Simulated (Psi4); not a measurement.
**MP3/def2-TZVP run of CH3NO (formaldoxime)**

What is the vertical singlet–triplet gap of CH3NO (formaldoxime) at MP3/def2-TZVP? Input form: a Python script.

The results are computed with Psi4 1.11.

### 1 Starting point

CH3NO: 6 atoms, total charge 0, spin state singlet. As SMILES, `C=NO`. The shape is that of a PBE0-D4/def2-TZVP optimisation. This is one conformer, not always the lowest.

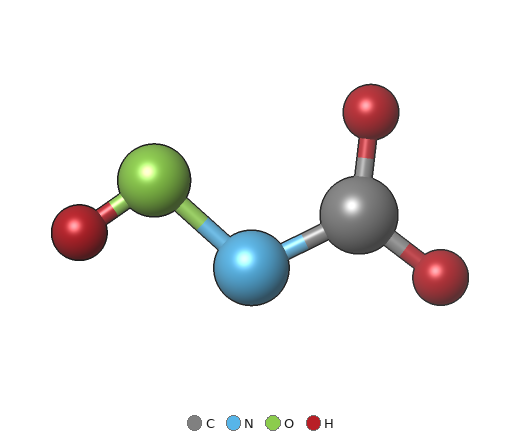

Viewed from a chosen angle; carbon grey, nitrogen blue, oxygen green, hydrogen red.

### 2 A single-point energy at MP3/def2-TZVP

The input, ch3no.xyz:

```xyz
6
CH3NO
C     -0.641460     0.275060    -0.529500
N     -0.060370    -0.588400     0.185960
O      1.092090    -0.094130     0.757850
H     -1.557810    -0.036720    -1.015390
H     -0.256650     1.285210    -0.662960
H      1.424190    -0.841030     1.264030
```

The input, run.py:

```python
import psi4

psi4.set_memory(2200000000)
psi4.set_num_threads(1)
psi4.core.set_output_file('ch3no.out', False)

with open('ch3no.xyz') as f:
    atoms = ''.join(f.readlines()[2:])
mol = psi4.geometry('0 1\n' + atoms + 'symmetry c1\nno_reorient\nno_com')

options = {'basis': 'def2-TZVP', 'puream': True, 'e_convergence': 1e-09, 'd_convergence': 1e-08, 'scf_type': 'pk', 'num_frozen_docc': 3, 'mp_type': 'conv'}
psi4.set_options(options)

E, wfn = psi4.energy("mp3", return_wfn=True)
print('E =', round(E, 9))
for k, v in sorted(psi4.core.scalar_variables().items()):
    print(f'{k:45s} {v:18.10f}')
```

Command:

```sh
python run.py
```

ch3no.out:

```text
=> Loading Basis Set <=

    Name: DEF2-TZVP
    Role: ORBITAL
    Keyword: BASIS

         ---------------------------------------------------------
                                   SCF
                              RHF Reference
                        1 Threads,   2098 MiB Core
         ---------------------------------------------------------

  ==> Geometry <==

    Molecular point group: c1
    Full point group: C1

    Geometry (in Angstrom), charge = 0, multiplicity = 1:

       Center              X                  Y                   Z               Mass
    ------------   -----------------  -----------------  -----------------  -----------------
         C           -0.641460000000     0.275060000000    -0.529500000000    12.000000000000
         N           -0.060370000000    -0.588400000000     0.185960000000    14.003074004430
         O            1.092090000000    -0.094130000000     0.757850000000    15.994914619570
         H           -1.557810000000    -0.036720000000    -1.015390000000     1.007825032230
         H           -0.256650000000     1.285210000000    -0.662960000000     1.007825032230
         H            1.424190000000    -0.841030000000     1.264030000000     1.007825032230

  Running in c1 symmetry.

  Rotational constants: A =      2.26252  B =      0.36989  C =      0.31791 [cm^-1]
  Rotational constants: A =  67828.59586  B =  11089.00948  C =   9530.85106 [MHz]
  Nuclear repulsion =   71.337756124117377

  Charge       = 0
  Multiplicity = 1
  Electrons    = 24
  Nalpha       = 12
  Nbeta        = 12

  ==> Algorithm <==

  SCF Algorithm Type is PK.
  DIIS enabled.
  MOM disabled.
  Fractional occupation disabled.
  Guess Type is SAD.
  Energy threshold   = 1.00e-09
  Density threshold  = 1.00e-08
  Integral threshold = 1.00e-12

  ==> Primary Basis <==

  Basis Set: DEF2-TZVP
    Blend: DEF2-TZVP
    Number of shells: 45
    Number of basis functions: 111
    Number of Cartesian functions: 126
    Spherical Harmonics?: true
    Max angular momentum: 3

  ==> Integral Setup <==

  Using in-core PK algorithm.
   Calculation information:
      Number of atoms:                   6
      Number of AO shells:              45
      Number of primitives:             78
      Number of atomic orbitals:       126
      Number of basis functions:       111

      Integral cutoff                 1.00e-12
      Number of threads:                 1

  Performing in-core PK
  Using 38644872 doubles for integral storage.
  We computed 516361 shell quartets total.
  Whereas there are 536130 unique shell quartets.

  ==> DiskJK: Disk-Based J/K Matrices <==

    J tasked:                  Yes
    K tasked:                  Yes
    wK tasked:                  No
    Memory [MiB]:             1573
    Schwarz Cutoff:          1E-12

  Minimum eigenvalue in the overlap matrix is 7.1414328136E-04.
  Reciprocal condition number of the overlap matrix is 1.0875286764E-04.
    Using symmetric orthogonalization.

  ==> Pre-Iterations <==

  SCF Guess: Superposition of Atomic Densities via on-the-fly atomic UHF (no occupation information).

   -------------------------
    Irrep   Nso     Nmo
   -------------------------
     A        111     111
   -------------------------
    Total     111     111
   -------------------------

  ==> Iterations <==

                        Total Energy        Delta E     RMS |[F,P]|

   @RHF iter SAD:  -168.09844225548784   -1.68098e+02   0.00000e+00
   @RHF iter   1:  -168.85205902417576   -7.53617e-01   3.17153e-03 ADIIS/DIIS
   @RHF iter   2:  -168.90819974964933   -5.61407e-02   1.32918e-03 ADIIS/DIIS
   @RHF iter   3:  -168.91595721934036   -7.75747e-03   3.80631e-04 ADIIS/DIIS
   @RHF iter   4:  -168.91693311719496   -9.75898e-04   1.23855e-04 ADIIS/DIIS
   @RHF iter   5:  -168.91705341072770   -1.20294e-04   2.97882e-05 DIIS
   @RHF iter   6:  -168.91706441160375   -1.10009e-05   1.02402e-05 DIIS
   @RHF iter   7:  -168.91706606824897   -1.65665e-06   3.64051e-06 DIIS
   @RHF iter   8:  -168.91706622349255   -1.55244e-07   1.64879e-06 DIIS
   @RHF iter   9:  -168.91706625134006   -2.78475e-08   3.87554e-07 DIIS
   @RHF iter  10:  -168.91706625408176   -2.74170e-09   1.24528e-07 DIIS
   @RHF iter  11:  -168.91706625435188   -2.70120e-10   2.84297e-08 DIIS
   @RHF iter  12:  -168.91706625436677   -1.48930e-11   7.15884e-09 DIIS
  Energy and wave function converged.

  ==> Post-Iterations <==

    Orbital Energies [Eh]
    ---------------------

    Doubly Occupied:

       1A    -20.600837     2A    -15.631954     3A    -11.270245
       4A     -1.440083     5A     -1.159109     6A     -0.827763
       7A     -0.728685     8A     -0.660022     9A     -0.602362
      10A     -0.593185    11A     -0.448935    12A     -0.404516

    Virtual:

      13A      0.138295    14A      0.151086    15A      0.184273
      16A      0.214955    17A      0.240987    18A      0.312918
      19A      0.366244    20A      0.369902    21A      0.445810
      22A      0.471950    23A      0.571351    24A      0.588262
      25A      0.615596    26A      0.621098    27A      0.627534
      28A      0.683780    29A      0.684933    30A      0.708383
      31A      0.757068    32A      0.812019    33A      0.836016
      34A      0.931178    35A      0.983177    36A      1.121359
      37A      1.155431    38A      1.300629    39A      1.343284
      40A      1.467319    41A      1.492957    42A      1.589808
      43A      1.645951    44A      1.699273    45A      1.759260
      46A      1.788758    47A      1.818669    48A      1.835026
      49A      1.966959    50A      2.043300    51A      2.072656
      52A      2.103931    53A      2.210254    54A      2.294160
      55A      2.299175    56A      2.340600    57A      2.384835
      58A      2.479977    59A      2.520468    60A      2.565298
      61A      2.603933    62A      2.690677    63A      2.793654
      64A      2.833646    65A      2.929519    66A      3.066238
      67A      3.082153    68A      3.166413    69A      3.228820
      70A      3.247258    71A      3.252136    72A      3.269049
      73A      3.419983    74A      3.490672    75A      3.497021
      76A      3.614321    77A      3.643300    78A      3.795016
      79A      3.857272    80A      4.061038    81A      4.120977
      82A      4.273280    83A      4.356517    84A      4.399904
      85A      4.539561    86A      4.661862    87A      4.991859
      88A      5.031535    89A      5.086829    90A      5.210144
      91A      5.276216    92A      5.453570    93A      5.558164
      94A      5.578771    95A      5.749587    96A      5.789424
      97A      5.846358    98A      5.872380    99A      6.017237
     100A      6.371811   101A      6.479573   102A      6.748875
     103A      6.878334   104A      7.117247   105A      7.182413
     106A      7.328387   107A      7.641791   108A      7.948964
     109A     23.512881   110A     33.191031   111A     45.198399

    Final Occupation by Irrep:
              A
    DOCC [    12 ]
    NA   [    12 ]
    NB   [    12 ]

  @RHF Final Energy:  -168.91706625436677

   => Energetics <=

    Nuclear Repulsion Energy =             71.3377561241173765
    One-Electron Energy =                -371.7742542240313242
    Two-Electron Energy =                 131.5194318455471603
    Total Energy =                       -168.9170662543667731

Computation Completed

Properties will be evaluated at   0.000000,   0.000000,   0.000000 [a0]

Properties computed using the SCF density matrix

 Multipole Moments:

 ------------------------------------------------------------------------------------
     Multipole            Electronic (a.u.)      Nuclear  (a.u.)        Total (a.u.)
 ------------------------------------------------------------------------------------

 L = 1.  Multiply by 2.5417464519 to convert [e a0] to [Debye]
 Dipole X            :         -7.8211314            7.7008229           -0.1203085
 Dipole Y            :          5.4146053           -5.3177271            0.0968782
 Dipole Z            :         -7.2470047            7.1303146           -0.1166901
 Magnitude           :                                                    0.1935874

 ------------------------------------------------------------------------------------

	total time  =          4 seconds =       0.07 minutes
 MINTS: Wrapper to libmints.

   Calculation information:
      Number of threads:                 1
      Number of atoms:                   6
      Number of AO shells:              45
      Number of SO shells:              45
      Number of primitives:             78
      Number of atomic orbitals:       126
      Number of basis functions:       111

      Number of irreps:                  1
      Integral cutoff                 1.00e-12
      Number of functions per irrep: [ 111 ]

 OEINTS: Overlap, kinetic, potential, dipole, and quadrupole integrals
         stored in file 35.

      Computing two-electron integrals...done
      Computed 18670511 non-zero two-electron integrals.
        Stored in file 33.

  Module OCC Options:
  ----------------------------------------------------------------------------
  ACTIVE                        => (empty)
  BASIS_RELATIVISTIC            => (empty)
  BENCH                         => (empty)
  CACHELEVEL                    => (empty)
  CCL_ENERGY                    => (empty)
  CC_MAXITER                    => (empty)
  CC_TYPE                       => (empty)
  CEPA_OS_SCALE                 => (empty)
  CEPA_SOS_SCALE                => (empty)
  CEPA_SS_SCALE                 => (empty)
  CEPA_TYPE                     => (empty)
  CI_TYPE                       => (empty)
  CUBEPROP_BASIS_FUNCTIONS      => (empty)
  CUBEPROP_FILEPATH             => (empty)
  CUBEPROP_ISOCONTOUR_THRESHOLD => (empty)
  CUBEPROP_ORBITALS             => (empty)
  CUBEPROP_TASKS                => (empty)
  CUBIC_BASIS_TOLERANCE         => (empty)
  CUBIC_BLOCK_MAX_POINTS        => (empty)
  CUBIC_GRID_OVERAGE            => (empty)
  CUBIC_GRID_SPACING            => (empty)
  CUTOFF                        => (empty)
  DDX                           => (empty)
  DEBUG                         => (empty)
  DERTYPE                       => (empty)
  DF_BASIS_CC                   => (empty)
  DIE_IF_NOT_CONVERGED          => (empty)
  DIIS_MAX_VECS                 => (empty)
  DIIS_MIN_VECS                 => (empty)
  DKH_ORDER                     => (empty)
  DOCC                          => (empty)
  DO_DIIS                       => (empty)
  DO_LEVEL_SHIFT                => (empty)
  DO_SCS                        => (empty)
  DO_SOS                        => (empty)
  E3_SCALE                      => (empty)
  EA_POLES                      => (empty)
  EKT_EA                        => (empty)
  EKT_IP                        => (empty)
  EP_EA_POLES                   => (empty)
  EP_IP_POLES                   => (empty)
  EP_MAXITER                    => (empty)
  EXTERNAL_POTENTIAL_SYMMETRY   => (empty)
  E_CONVERGENCE                 => 1e-09           !
  FREEZE_CORE                   => (empty)
  FREEZE_CORE_POLICY            => (empty)
  FROZEN_DOCC                   => (empty)
  FROZEN_UOCC                   => (empty)
  INTEGRAL_PACKAGE              => (empty)
  IP_POLES                      => (empty)
  LEVEL_SHIFT                   => (empty)
  LITERAL_CFOUR                 => (empty)
  LS_THC_BASIS_TOLERANCE        => (empty)
  LS_THC_DF                     => (empty)
  LS_THC_PRUNING_SCHEME         => (empty)
  LS_THC_RADIAL_POINTS          => (empty)
  LS_THC_SPHERICAL_POINTS       => (empty)
  LS_THC_S_EPSILON              => (empty)
  LS_THC_WEIGHTS_TOLERANCE      => (empty)
  MAT_NUM_COLUMN_PRINT          => (empty)
  MAX_MOGRAD_CONVERGENCE        => (empty)
  MAX_RADIAL_MOMENT             => (empty)
  MBIS_D_CONVERGENCE            => (empty)
  MBIS_MAXITER                  => (empty)
  MBIS_PRUNING_SCHEME           => (empty)
  MBIS_RADIAL_POINTS            => (empty)
  MBIS_SPHERICAL_POINTS         => (empty)
  MOGRAD_DAMPING                => (empty)
  MOLDEN_WITH_VIRTUAL           => (empty)
  MO_MAXITER                    => (empty)
  MO_READ                       => (empty)
  MO_STEP_MAX                   => (empty)
  MO_WRITE                      => (empty)
  MP2_OS_SCALE                  => (empty)
  MP2_SOS_SCALE                 => (empty)
  MP2_SOS_SCALE2                => (empty)
  MP2_SS_SCALE                  => (empty)
  MP2_TYPE                      => (empty)
  MP_TYPE                       => CONV            !
  NAT_ORBS                      => (empty)
  NUM_FROZEN_DOCC               => 3               !
  NUM_FROZEN_UOCC               => (empty)
  NUM_GPUS                      => (empty)
  OCC_ORBS_PRINT                => (empty)
  OEPROP                        => (empty)
  OPT_METHOD                    => (empty)
  ORBITAL_OPTIMIZER_PACKAGE     => (empty)
  ORB_OPT                       => FALSE           !
  ORB_RESP_SOLVER               => (empty)
  ORTH_TYPE                     => (empty)
  OS_SCALE                      => (empty)
  PARENT_SYMMETRY               => (empty)
  PCG_BETA_TYPE                 => (empty)
  PCG_CONVERGENCE               => (empty)
  PCG_MAXITER                   => (empty)
  PCM                           => (empty)
  PE                            => (empty)
  PRINT                         => (empty)
  PRINT_NOONS                   => (empty)
  PROPERTIES                    => (empty)
  PROPERTIES_ORIGIN             => (empty)
  PUREAM                        => TRUE            !
  QC_MODULE                     => (empty)
  RAS1                          => (empty)
  RAS2                          => (empty)
  RAS3                          => (empty)
  RAS4                          => (empty)
  RELATIVISTIC                  => (empty)
  RELAXED                       => (empty)
  REMP_A                        => (empty)
  RESTRICTED_DOCC               => (empty)
  RESTRICTED_UOCC               => (empty)
  RMS_MOGRAD_CONVERGENCE        => (empty)
  R_CONVERGENCE                 => (empty)
  SCF_TYPE                      => PK              !
  SCREENING                     => (empty)
  SCS_TYPE                      => (empty)
  SOCC                          => (empty)
  SOS_TYPE                      => (empty)
  SPIN_SCALE_TYPE               => NONE            !
  SS_SCALE                      => (empty)
  SYMMETRIZE                    => (empty)
  TPDM_ABCD_TYPE                => (empty)
  WFN                           => (empty)
  WFN_TYPE                      => OMP3            !
  WRITER_FILE_LABEL             => (empty)
  ZORA_BASIS_TOLERANCE          => (empty)
  ZORA_NR_DEBUG                 => (empty)
  ZORA_PRUNING_SCHEME           => (empty)
  ZORA_RADIAL_POINTS            => (empty)
  ZORA_SPHERICAL_POINTS         => (empty)

 ==============================================================================
 ==============================================================================
 ==============================================================================

                             MP3

 ==============================================================================
 ==============================================================================
 ==============================================================================

	MO spaces per irreps...

	IRREP   FC    OCC   VIR  FV
	==============================
	   A     3     9    99    0
	==============================

	Computing MP2 energy using SCF MOs (Canonical MP2)...
	==============================================================================
	Nuclear Repulsion Energy (a.u.)    :    71.33775612411738
	SCF Energy (a.u.)                  :  -168.91706625436677
	REF Energy (a.u.)                  :  -168.91706625436677
	Alpha-Alpha Contribution (a.u.)    :    -0.07371499314074
	Alpha-Beta Contribution (a.u.)     :    -0.45000652819915
	Beta-Beta Contribution (a.u.)      :    -0.07371499314074
	Scaled_SS Correlation Energy (a.u.):    -0.04914332876050
	Scaled_OS Correlation Energy (a.u.):    -0.54000783383898
	SCS-MP2 Total Energy (a.u.)        :  -169.50621741696628
	SOS-MP2 Total Energy (a.u.)        :  -169.50207474102567
	SCSN-MP2 Total Energy (a.u.)       :  -169.17654303022221
	SCS-MP2-VDW Total Energy (a.u.)    :  -169.56678960360244
	SOS-PI-MP2 Total Energy (a.u.)     :  -169.54707539384557
	MP2 Correlation Energy (a.u.)      :    -0.59743651448063
	MP2 Total Energy (a.u.)            :  -169.51450276884742
	==============================================================================

	Computing MP3 energy using SCF MOs (Canonical MP3)...
	==============================================================================
	Nuclear Repulsion Energy (a.u.)    :    71.33775612411738
	SCF Energy (a.u.)                  :  -168.91706625436677
	REF Energy (a.u.)                  :  -168.91706625436677
	Alpha-Alpha Contribution (a.u.)    :    -0.06699491598863
	Alpha-Beta Contribution (a.u.)     :    -0.47502821723822
	Beta-Beta Contribution (a.u.)      :    -0.06699491598863
	MP2.5 Correlation Energy (a.u.)    :    -0.60322728184806
	MP2.5 Total Energy (a.u.)          :  -169.52029353621484
	SCS-MP3 Total Energy (a.u.)        :  -169.50911280064997
	3rd Order Energy (a.u.)            :    -0.01158153473483
	MP3 Correlation Energy (a.u.)      :    -0.60901804921548
	MP3 Total Energy (a.u.)            :  -169.52608430358225
	==============================================================================

	total time  =         11 seconds =       0.18 minutes
```

Wall time 19 s (1 thread of Intel Xeon Platinum 8375C at 2.90GHz (Ice Lake), shared host); peak memory 1.6 GiB.

(Part 1 of 2 ends here.)
